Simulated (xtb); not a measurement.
**Run report: CH2AlBr2N, frequency calculation**

- system: CH2AlBr2N, SMILES C#[N+][AlH-]([Br])[Br]
- method: GFN2-xTB (xtb 6.7.1 later snapshot)

The geometry was optimised with GFN2-xTB.

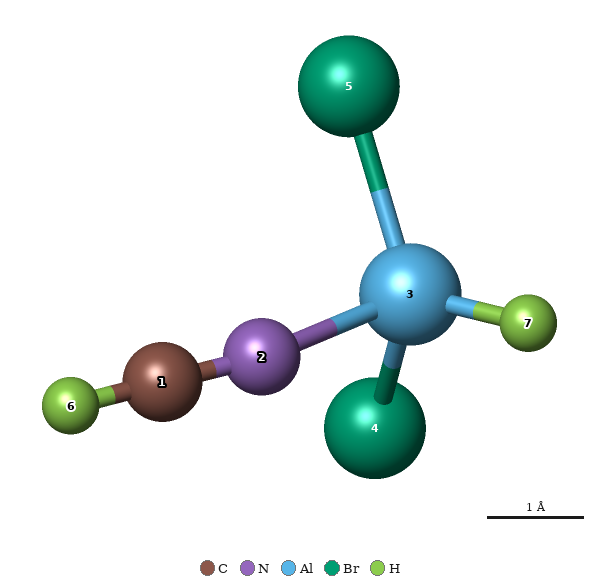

Fig. 1: The structure (ball-and-stick view, seen at a tilt; atoms are numbered from 1 in the order of the input). Sticks mark near contacts. Bond lengths as drawn: Al–Br 2.27 Å, Al–H 1.52 Å, Al–N 2.03 Å, C–H 1.06 Å and C–N 1.14 Å.

Input (geom.xyz):
```
7
CH2AlBr2N
C     -0.526150    -0.307485     1.824621
N      0.003152    -0.249010     0.815242
Al     0.484291     0.114682    -1.122096
Br    -1.211239    -1.091485    -2.022815
Br     0.388183     2.375320    -0.971233
H     -1.010145    -0.365920     2.765373
H      1.871918    -0.476101    -1.289103
```

File detailed.inp:
```
$symmetry
   desy=0.001
$end
```

Hardware: 1 thread of Arm Neoverse V2, 24 GiB of memory available, shared host.

Command:
```bash
xtb -I detailed.inp --hess -u 0 --gfn 2 -- geom.xyz > run.log 2> xtb.err
```

What the program printed:
```
* xtb version 6.7.1
   ID    Z sym.   atoms
    1    6 C      1
    2    7 N      2
    3   13 Al     3
    4   35 Br     4, 5
    5    1 H      6, 7

           -------------------------------------------------
          |                Calculation Setup                |
           -------------------------------------------------

          program call               : xtb -I detailed.inp --hess -u 0 --gfn 2 -- geom.xyz
          coordinate file            : geom.xyz
          omp threads                :                     1

           -------------------------------------------------
          |                 G F N 2 - x T B                 |
           -------------------------------------------------

      * Hamiltonian:
        H0-scaling (s, p, d)           1.850000    2.230000    2.230000
        zeta-weighting                 0.500000
      * Dispersion:
        s8                             2.700000
        a1                             0.520000
        a2                             5.000000
        s9                             5.000000
      * Repulsion:
        kExp                           1.500000    1.000000
        rExp                           1.000000
      * Coulomb:
        alpha                          2.000000
        third order                    shell-resolved
        anisotropic                    true
        a3                             3.000000
        a5                             4.000000
        cn-shift                       1.200000
        cn-exp                         4.000000
        max-rad                        5.000000

          ...................................................
          :                      SETUP                      :
          :.................................................:
          :  # basis functions                  40          :
          :  # atomic orbitals                  37          :
          :  # shells                           15          :
          :  # electrons                        28          :
          :  max. iterations                   250          :
          :  Hamiltonian                  GFN2-xTB          :
          :  restarted?                      false          :
          :  GBSA solvation                  false          :
          :  PC potential                    false          :
          :  electronic temp.          300.0000000     K    :
          :  accuracy                    1.0000000          :
          :  -> integral cutoff          0.2500000E+02      :
          :  -> integral neglect         0.1000000E-07      :
          :  -> SCF convergence          0.1000000E-05 Eh   :
          :  -> wf. convergence          0.1000000E-03 e    :
          :  Broyden damping             0.4000000          :
          :  net charge                          0          :
          :  unpaired electrons                  0          :
          ...................................................

 iter      E             dE          RMSdq      gap      omega  full diag
   1    -15.4721716 -0.154722E+02  0.108E+01    6.03       0.0  T
   2    -15.5627210 -0.905494E-01  0.956E+00    3.64       1.0  T
   3    -15.5751929 -0.124719E-01  0.732E+00    3.14       1.0  T
   4    -15.5736158  0.157710E-02  0.297E+00    2.08       1.0  T
   5    -15.5752345 -0.161870E-02  0.155E+00    2.03       1.0  T
   6    -15.5838857 -0.865125E-02  0.586E-01    2.31       1.0  T
   7    -15.5837447  0.141063E-03  0.789E-01    2.20       1.0  T
   8    -15.5840834 -0.338712E-03  0.605E-01    2.23       1.0  T
   9    -15.5843909 -0.307571E-03  0.229E-01    2.27       1.0  T
  10    -15.5844002 -0.925211E-05  0.124E-01    2.27       1.0  T
  11    -15.5844181 -0.178753E-04  0.151E-02    2.27       2.5  T
  12    -15.5844184 -0.301081E-06  0.772E-03    2.27       4.9  T
  13    -15.5844184 -0.859578E-08  0.397E-03    2.27       9.5  T
  14    -15.5844184 -0.213592E-07  0.309E-03    2.27      12.2  T
  15    -15.5844184 -0.208183E-07  0.104E-03    2.27      36.4  T
  16    -15.5844184 -0.826388E-09  0.343E-04    2.27     110.0  T
  17    -15.5844184 -0.117220E-09  0.537E-05    2.27     704.1  T

   *** convergence criteria satisfied after 17 iterations ***

         #    Occupation            Energy/Eh            Energy/eV
      -------------------------------------------------------------
         1        2.0000           -0.8355833             -22.7374
       ...           ...                  ...                  ...
         8        2.0000           -0.4956489             -13.4873
         9        2.0000           -0.4327081             -11.7746
        10        2.0000           -0.4327005             -11.7744
        11        2.0000           -0.4287255             -11.6662
        12        2.0000           -0.4270426             -11.6204
        13        2.0000           -0.4222784             -11.4908
        14        2.0000           -0.4206678             -11.4470 (HOMO)
        15                         -0.3372514              -9.1771 (LUMO)
        16                         -0.3337832              -9.0827
        17                         -0.1756976              -4.7810
        18                         -0.1228592              -3.3432
        19                         -0.1088350              -2.9616
       ...                                ...                  ...
        37                          1.6201393              44.0862
      -------------------------------------------------------------
                  HL-Gap            0.0834165 Eh            2.2699 eV
             Fermi-level           -0.3789596 Eh          -10.3120 eV

 SCC (total)                   0 d,  0 h,  0 min,  0.006 sec
 SCC setup                      ...        0 min,  0.000 sec (  0.857%)
 Dispersion                     ...        0 min,  0.000 sec (  0.488%)
 classical contributions        ...        0 min,  0.000 sec (  0.063%)
 integral evaluation            ...        0 min,  0.001 sec ( 11.963%)
 iterations                     ...        0 min,  0.004 sec ( 65.714%)
 molecular gradient             ...        0 min,  0.001 sec ( 19.832%)
 printout                       ...        0 min,  0.000 sec (  0.919%)

         :::::::::::::::::::::::::::::::::::::::::::::::::::::
         ::                     SUMMARY                     ::
         :::::::::::::::::::::::::::::::::::::::::::::::::::::
         :: total energy             -15.426735394673 Eh    ::
         :: gradient norm              0.000146602574 Eh/a0 ::
         :: HOMO-LUMO gap              2.269877377821 eV    ::
         ::.................................................::
         :: SCC energy               -15.584410455588 Eh    ::
         :: -> isotropic ES            0.058659334237 Eh    ::
         :: -> anisotropic ES         -0.003357864220 Eh    ::
         :: -> anisotropic XC          0.006344937714 Eh    ::
         :: -> dispersion             -0.006043809068 Eh    ::
         :: repulsion energy           0.157675060914 Eh    ::
         :: add. restraining           0.000000000000 Eh    ::
         :: total charge              -0.000000000000 e     ::
         :::::::::::::::::::::::::::::::::::::::::::::::::::::

           -------------------------------------------------
          |                Numerical Hessian                |
           -------------------------------------------------
step length          :   0.00500
SCC accuracy         :   0.30000
Hessian scale factor :   1.00000
frozen atoms in %    :   0.00000    0
RMS gradient         :   0.00015
estimated CPU  time      0.00 min

writing file <hessian>, containing the non-mass-weighted Hessian matrix in atomic units (Eₕ/Bohr²).

 projected vibrational frequencies (cm⁻¹)
eigval :       -0.00    -0.00     0.00     0.00     0.00     0.00
eigval :       56.39    71.67    82.06   166.23   169.58   300.34
eigval :      351.93   475.40   503.08   614.62   718.34   729.58
eigval :     1931.13  2233.25  3276.66
           -------------------------------------------------
          |                Property Printout                |
           -------------------------------------------------

    * Orbital Energies and Occupations

         #    Occupation            Energy/Eh            Energy/eV
      -------------------------------------------------------------
         1        2.0000           -0.8355832             -22.7374
         2        2.0000           -0.8279930             -22.5308
         3        2.0000           -0.7548124             -20.5395
         4        2.0000           -0.6579423             -17.9035
         5        2.0000           -0.6061870             -16.4952
         6        2.0000           -0.6049841             -16.4625
         7        2.0000           -0.5788002             -15.7500
         8        2.0000           -0.4956492             -13.4873
         9        2.0000           -0.4327081             -11.7746
        10        2.0000           -0.4327005             -11.7744
        11        2.0000           -0.4287255             -11.6662
        12        2.0000           -0.4270426             -11.6204
        13        2.0000           -0.4222784             -11.4908
        14        2.0000           -0.4206680             -11.4470 (HOMO)
        15                         -0.3372516              -9.1771 (LUMO)
        16                         -0.3337834              -9.0827
        17                         -0.1756980              -4.7810
        18                         -0.1228596              -3.3432
        19                         -0.1088352              -2.9616
        20                         -0.1049116              -2.8548
        21                         -0.0473623              -1.2888
        22                         -0.0319670              -0.8699
        23                          0.0176501               0.4803
        24                          0.0274716               0.7475
        25                          0.0390114               1.0616
       ...                                ...                  ...
        37                          1.6201390              44.0862
      -------------------------------------------------------------
                  HL-Gap            0.0834164 Eh            2.2699 eV
             Fermi-level           -0.3789598 Eh          -10.3120 eV

     #   Z          covCN         q      C6AA      α(0)
     1   6          1.841     0.112    28.376     8.606
     2   7          1.671    -0.014    22.076     6.938
     3  13          3.233     0.374    93.255    19.678
     4  35          0.794    -0.232   191.131    22.289
     5  35          0.794    -0.232   191.132    22.289
     6   1          0.927     0.169     1.272     1.763
     7   1          0.886    -0.175     9.140     4.732

 Mol. C6AA /au·bohr⁶  :       2616.357082
 Mol. C8AA /au·bohr⁸  :     141934.337669
 Mol. α(0) /au        :         86.296083

Wiberg/Mayer (AO) data.
largest (>0.10) Wiberg bond orders for each atom

 ---------------------------------------------------------------------------
     #   Z sym  total        # sym  WBO       # sym  WBO       # sym  WBO
 ---------------------------------------------------------------------------
     1   6      3.902 --     2      2.847     6      0.931
     2   7      3.441 --     1      2.847     3      0.515
     3  13      3.781 --     4      1.178     5      1.177     7      0.868
                             2      0.515
     4  35      1.326 --     3      1.178
     5  35      1.326 --     3      1.177
     6   1      0.972 --     1      0.931
     7   1      0.969 --     3      0.868
 ---------------------------------------------------------------------------

Topologies differ in total number of bonds
Writing topology from bond orders to xtbtopo.mol

molecular dipole:
                 x           y           z       tot (Debye)
 q only:       -0.350      -0.501       2.197
   full:        0.165      -0.862       2.608       6.993
Molecule has no symmetry elements
It seems to be the C1 point group
molecular quadrupole (traceless):
                xx          xy          yy          xz          yz          zz
 q only:       -0.840      -1.416      -5.618      -4.507      -1.946       6.458
  q+dip:        0.658      -5.115     -14.181     -11.321      -4.260      13.524
   full:       -0.708      -4.457     -13.529     -10.170      -4.775      14.238

           -------------------------------------------------
          |               Frequency Printout                |
           -------------------------------------------------
 projected vibrational frequencies (cm⁻¹)
eigval :       -0.00    -0.00     0.00     0.00     0.00     0.00
eigval :       56.39    71.67    82.06   166.23   169.58   300.34
eigval :      351.93   475.40   503.08   614.62   718.34   729.58
eigval :     1931.13  2233.25  3276.66
 reduced masses (amu)
    1:     16.88    2:     20.79    3:     43.00    4:     31.85    5:     70.27    6:      7.35
    7:      5.18    8:      6.67    9:      9.24   10:      6.37   11:      8.29   12:      7.42
   13:     14.16   14:      1.19   15:      5.51   16:      1.21   17:      1.32   18:      1.32
   19:      1.04   20:      5.25   21:      1.18
 IR intensities (km·mol⁻¹)
    1:      2.02    2:      0.66    3:      0.39    4:      0.23    5:      0.54    6:      7.25
    7:      8.29    8:     15.82    9:      1.74   10:     11.18   11:     23.03   12:      7.70
   13:     23.52   14:    182.27   15:      0.01   16:    375.80   17:     50.22   18:     28.44
   19:    202.06   20:     20.38   21:    115.27
 Raman intensities (Ä⁴*amu⁻¹)
    1:      0.00    2:      0.00    3:      0.00    4:      0.00    5:      0.00    6:      0.00
    7:      0.00    8:      0.00    9:      0.00   10:      0.00   11:      0.00   12:      0.00
   13:      0.00   14:      0.00   15:      0.00   16:      0.00   17:      0.00   18:      0.00
   19:      0.00   20:      0.00   21:      0.00
 output can be read by thermo (or use thermo option).
 writing <g98.out> molden fake output.
 recommended (thermochemical) frequency scaling factor: 1.0
           -------------------------------------------------
          |             Thermodynamic Functions             |
           -------------------------------------------------

c1  symmetry found (for desy threshold:  0.10E-02) used in thermo

          ...................................................
          :                      SETUP                      :
          :.................................................:
          :  # frequencies                          15      :
          :  # imaginary freq.                       0      :
          :  linear?                             false      :
          :  only rotor calc.                    false      :
          :  symmetry                               c1      :
          :  rotational number                       1      :
          :  scaling factor                  1.0000000      :
          :  rotor cutoff                   50.0000000 cm⁻¹ :
          :  imag. cutoff                  -20.0000000 cm⁻¹ :
          :.................................................:

    mode    ω/cm⁻¹     T·S(HO)/kcal·mol⁻¹    T·S(FR)/kcal·mol⁻¹   T·S(vib)
   ------------------------------------------------------------------------
       1     56.39    -1.36546 ( 61.80%)    -1.02078 ( 38.20%)    -1.23378
       2     71.67    -1.22446 ( 80.85%)    -0.94975 ( 19.15%)    -1.17186
       3     82.06    -1.14517 ( 87.89%)    -0.90967 ( 12.11%)    -1.11665
       4    166.23    -0.73873 ( 99.19%)    -0.70062 (  0.81%)    -0.73842
       5    169.58    -0.72752 ( 99.25%)    -0.69470 (  0.75%)    -0.72728
   ------------------------------------------------------------------------

   temp. (K)  partition function   enthalpy   heat capacity  entropy
                                   cal/mol     cal/K/mol   cal/K/mol   J/K/mol
 298.15  VIB   312.                 3269.648     17.356     21.662
         ROT  0.887E+06              888.727      2.981     30.196
         INT  0.276E+09             4158.375     20.337     51.858
         TR   0.963E+26             1481.212      4.968     41.997
         TOT                        5639.5877    25.3050    93.8552   392.6900

       T/K    H(0)-H(T)+PV         H(T)/Eh          T*S/Eh         G(T)/Eh
   ------------------------------------------------------------------------
    298.15    0.898726E-02    0.355968E-01    0.445936E-01   -0.899679E-02
   ------------------------------------------------------------------------

         :::::::::::::::::::::::::::::::::::::::::::::::::::::
         ::                  THERMODYNAMIC                  ::
         :::::::::::::::::::::::::::::::::::::::::::::::::::::
         :: total free energy         -15.435732179940 Eh   ::
         ::.................................................::
         :: total energy              -15.426735394677 Eh   ::
         :: zero point energy           0.026609580180 Eh   ::
         :: G(RRHO) w/o ZPVE           -0.035606365442 Eh   ::
         :: G(RRHO) contrib.           -0.008996785263 Eh   ::
         :::::::::::::::::::::::::::::::::::::::::::::::::::::

           -------------------------------------------------
          | TOTAL ENERGY              -15.426735394677 Eh   |
          | TOTAL ENTHALPY            -15.391138559444 Eh   |
          | TOTAL FREE ENERGY         -15.435732179940 Eh   |
          | GRADIENT NORM               0.000146287653 Eh/α |
          | HOMO-LUMO GAP               2.269876677573 eV   |
           -------------------------------------------------

------------------------------------------------------------------------
------------------------------------------------------------------------
 total:
 *  cpu-time:     0 d,  0 h,  0 min,  0.169 sec
 * ratio c/w:     1.000 speedup
 SCF:
 *  cpu-time:     0 d,  0 h,  0 min,  0.006 sec
 * ratio c/w:     1.000 speedup
 analytical hessian:
 *  cpu-time:     0 d,  0 h,  0 min,  0.156 sec
 * ratio c/w:     1.000 speedup
```

File vibspectrum:
```
$vibrational spectrum
#  mode     symmetry     wave number   IR intensity    selection rules
#                         cm**(-1)      (km*mol⁻¹)        IR
     1                      -0.00         0.00000          -
     2                      -0.00         0.00000          -
     3                       0.00         0.00000          -
     4                       0.00         0.00000          -
     5                       0.00         0.00000          -
     6                       0.00         0.00000          -
     7        a             56.39         8.29013         YES
     8        a             71.67        15.81701         YES
     9        a             82.06         1.74409         YES
    10        a            166.23        11.18257         YES
    11        a            169.58        23.02634         YES
    12        a            300.34         7.70049         YES
    13        a            351.93        23.52231         YES
    14        a            475.40       182.26704         YES
    15        a            503.08         0.00552         NO
    16        a            614.62       375.79753         YES
    17        a            718.34        50.22065         YES
    18        a            729.58        28.44232         YES
    19        a           1931.13       202.05985         YES
    20        a           2233.25        20.38190         YES
    21        a           3276.66       115.26638         YES
$end
```

Standard error:
```
normal termination of xtb
```

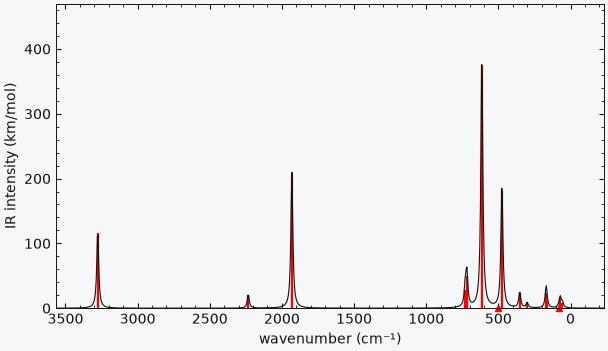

Fig. 2: Harmonic infrared spectrum, unscaled: sticks (degenerate modes added up, dark ones marked on the axis) with a Lorentzian envelope of 16 cm⁻¹ full width, scaled to the tallest stick. 15 modes from 56 to 3277 cm⁻¹, none imaginary. The strongest line is at 615 cm⁻¹ (376 km/mol). All modes, in cm⁻¹ (km/mol): 56 (8.3), 72 (15.8), 82 (1.7), 166 (11.2), 170 (23), 300 (7.7), 352 (24), 475 (182), 503 (0.0), 615 (376), 718 (50), 730 (28), 1931 (202), 2233 (20), 3277 (115).

Summary:

| quantity | value |
| --- | --- |
| outcome | converged |
| electrons treated | 28 |
| total energy | −15.426735 hartree |
| dispersion energy | −0.006044 hartree |
| basis functions | 40 |
| HOMO | −11.45 eV |
| LUMO | −9.18 eV |
| zero-point energy | 0.026610 hartree |
| dipole moment | 6.99 D |
| wavenumbers, lowest and highest | 56 and 3277 cm⁻¹ |
| peak memory | 0.074 GiB |

Remarks:

Settings chosen away from the usual ones: method = gfn2-xtb; task = frequencies; x = {"symmetry_threshold": 0.001}; geo = {"prev": "A"}.
